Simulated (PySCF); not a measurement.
## EPR calculation of C2H13Si4

The run: EPR calculation of C2H13Si4, multiplicity 2. Method and program: UKS B3LYP, pcH-1 on C H Si, non-relativistic, mean-field spin-orbit, GIAO (PySCF 2.14.0).

It belongs to a series of runs on one base structure; here: H removed from Si.

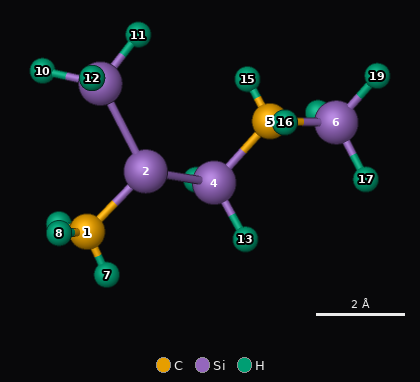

Fig. 1: The input geometry (ball-and-stick view, seen at a tilt; atoms are numbered from 1 in the order of the input). Bond lengths as drawn: C–H 1.09 Å, C–Si 1.89 to 1.92 Å, H–Si 1.46 to 1.48 Å and Si–Si 2.31 Å.

Key numbers:

| quantity | value |
| --- | --- |
| outcome | converged |
| total energy | −1242.038864 hartree |
| ⟨S²⟩ | 0.753 |
| isotropic g | 2.0046 |
| hardware | 1 CPU thread, shared host |
| wall time | 1.7 min |
| peak memory | 1.1 GiB |

The input:
```
{"job": {"kind": "epr", "basis": "pcH-1"}, "charge": 0, "multiplicity": 2}
C     -2.300838     0.062519     2.228838
Si    -1.381699     0.466543     0.592228
Si    -2.767474    -0.035530    -1.191450
Si     0.830178    -0.184192     0.761968
C      1.627324     0.284024    -0.905457
Si     3.498085     0.021781    -1.031777
H     -1.743780     0.409135     3.094329
H     -3.284687     0.522040     2.264394
H     -2.440013    -1.010678     2.339033
H     -3.638898    -1.216137    -1.091469
H     -1.949025    -0.256916    -2.390051
H     -3.671136     1.081255    -1.500561
H      1.532148     0.554311     1.829434
H      1.174313    -1.600399     1.008925
H      1.139555    -0.286979    -1.696114
H      1.405458     1.330767    -1.115678
H      4.167401     0.745289     0.051766
H      3.809104    -1.406284    -0.936026
H      3.984182     0.528700    -2.319793
```

The first line tells a small driver script what to run in PySCF; the rest is the geometry in Å.

Run as:
```bash
OMP_NUM_THREADS=1 python <driver script> task.json out
```

Log:
```
UKS, coarse grid
  cycle   1  E = -1241.96784700  |g| = 4.02e-01
  cycle   2  E = -1241.92044966  |g| = 4.75e-01
  cycle   3  E = -1242.03748243  |g| = 5.03e-02
  cycle   4  E = -1242.03875441  |g| = 1.24e-02
  cycle   5  E = -1242.03880962  |g| = 6.79e-03
  cycle   6  E = -1242.03883658  |g| = 1.09e-03
  cycle   7  E = -1242.03883759  |g| = 4.30e-04
UKS, final grid
  cycle   1  E = -1242.03886436  |g| = 4.24e-04
  cycle   2  E = -1242.03886433  |g| = 4.89e-04
  cycle   3  E = -1242.03886446  |g| = 6.34e-05
  cycle   4  E = -1242.03886447  |g| = 1.69e-05
E = -1242.03886447 Eh   <S^2> = 0.7528 (exact 0.7500)
g shifts (ppm)      1          2          3
  rmc          -121       -121       -121
  gc             -2         32         30
  oz_so         -32       2962       4342
  total        -154       2874       4251
hyperfine (MHz)  atom isotope    a_iso     a_fc   dipolar eigenvalues
    0   13C      -3.94      -3.99     -2.11     -1.93      4.03
    1  29Si    -314.45    -315.34   -166.03     82.39     83.64
    2  29Si     -17.77     -17.79     -6.14      1.74      4.40
    3  29Si     -18.88     -18.90     -6.38      1.48      4.90
    4   13C      -0.05      -0.04     -0.54      0.05      0.49
    5  29Si       1.28       1.28     -0.12      0.00      0.11
    6    1H       7.28       7.27     -2.96     -2.13      5.09
    7    1H       9.57       9.57     -2.99     -2.20      5.19
    8    1H      63.26      63.26     -3.50     -0.02      3.52
    9    1H      55.50      55.50     -2.01     -0.59      2.60
   10    1H       2.09       2.09     -2.05     -1.34      3.39
   11    1H      15.26      15.26     -2.35     -1.24      3.59
   12    1H       2.12       2.12     -2.36     -1.15      3.51
   13    1H      64.34      64.34     -2.16     -0.36      2.52
   14    1H       0.81       0.81     -1.50     -1.14      2.64
   15    1H      -0.20      -0.21     -2.14     -1.44      3.57
   16    1H       0.09       0.09     -0.48     -0.36      0.84
   17    1H       1.12       1.12     -0.46     -0.36      0.82
   18    1H      -0.23      -0.23     -0.35     -0.30      0.65
```

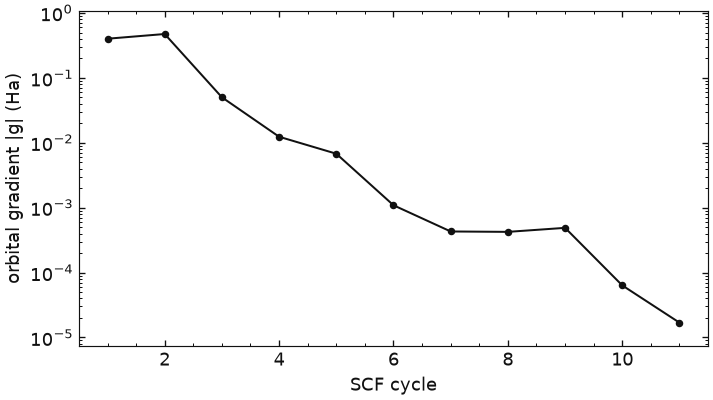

Fig. 2: Convergence of the self-consistent field: orbital gradient |g| against the SCF cycle. All cycles printed in the log are drawn one after another.

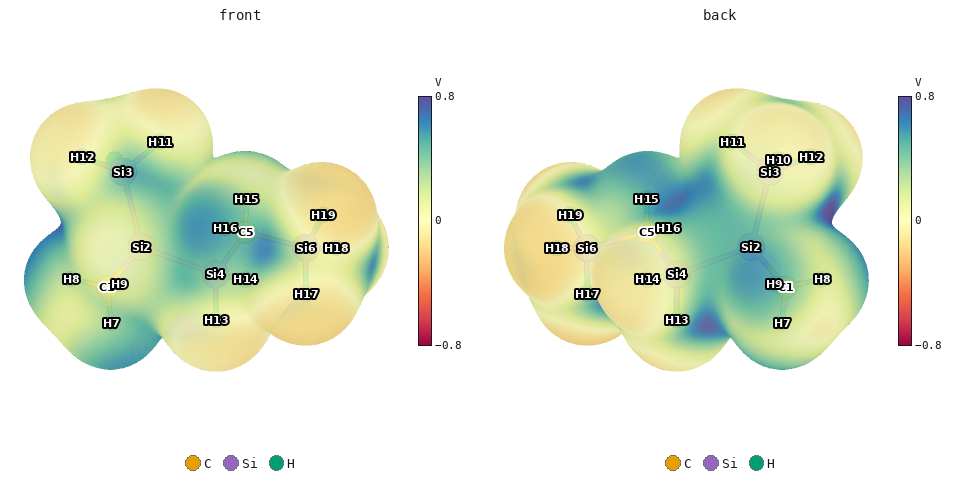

Fig. 3: The electrostatic potential painted on the density surface at 0.001 e/bohr³, seen at a tilt and from behind; red is negative and blue positive.

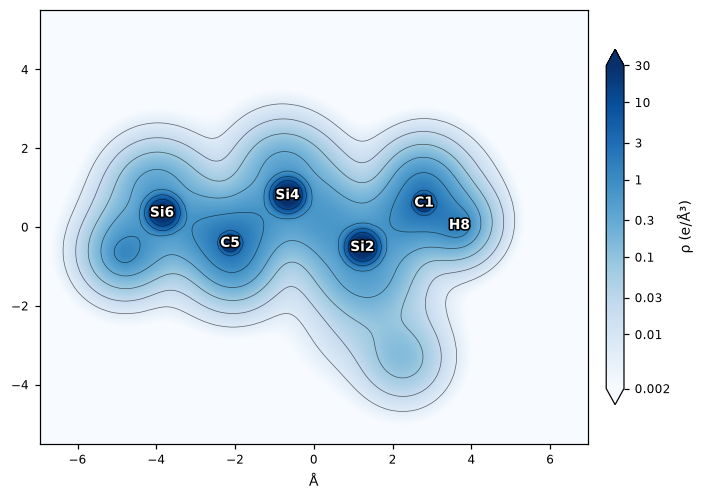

Fig. 4: Total electron density on the plane of atoms C1, Si2 and Si4. The section cuts through C, Si and H sites. Si–Si (2.31 Å): ρ is about 0.65 e/Å³ halfway. C–H (1.09 Å): ρ at the midpoint is about 2 e/Å³.

Hardware: one thread of Intel Xeon Platinum 8581C. The machine was shared with other jobs.
